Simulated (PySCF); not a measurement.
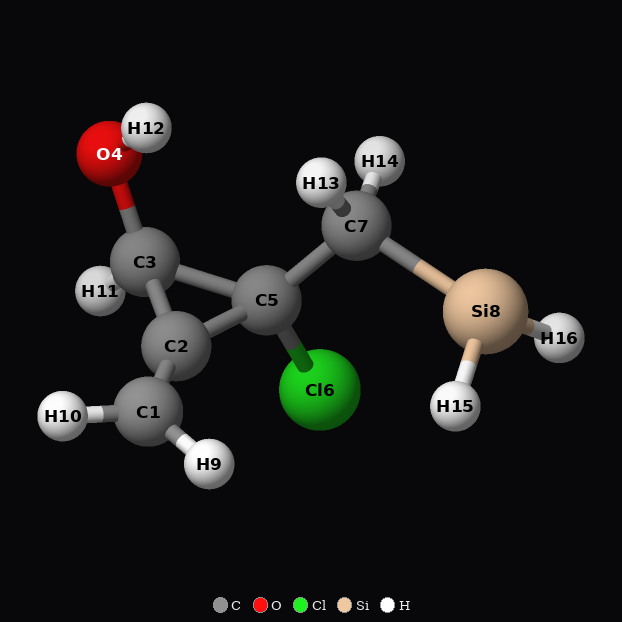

State: neutral, doublet. The geometry was computed by an optimisation with GFN2-xTB. No frequency run is at hand to confirm it as a minimum. Method: UKS B3LYP, pcH-1 on C Cl H O Si, non-relativistic (PySCF 2.14.0). Fermi-contact and spin-dipolar terms alone, no spin-orbit part.

### Which nucleus has the largest dipolar (anisotropic) hyperfine coupling?

29Si at Si8: principal values −181.3, 90.3, 90.9 MHz.

List the isotropic and dipolar parts for the nuclei with the largest dipolar parts, one of each equivalent set.

| atom | isotope | a_iso (MHz) | dipolar part (MHz) |
| --- | --- | --- | --- |
| Si8 | 29Si | −388.7 | −181.3, 90.3, 90.9 |
| H15 | 1H | 23.0 | −10.5, 1.4, 9.1 |
| H16 | 1H | 36.3 | −10.4, 1.6, 8.8 |
| H13 | 1H | 10.4 | −4.3, −2.6, 6.9 |
| H14 | 1H | −1.4 | −3.7, −2.3, 6.0 |
| Cl6 | 35Cl | 10.6 | −2.5, −2.3, 4.8 |
| C7 | 13C | 27.0 | −2.5, −2.0, 4.4 |
| C5 | 13C | 32.0 | −2.3, −2.0, 4.3 |

The geometry is semi-empirical. Around Si such bond lengths and angles can be off by a tenth of an ångström or more and by several degrees, and values that hang on the shape move with them.

The PySCF run behind this (16 atoms in its input) took 2.1 min (wall time) on one thread of Arm Neoverse V1, with a peak memory of 1.1 GiB. The host was shared with other jobs, which can slow a run.
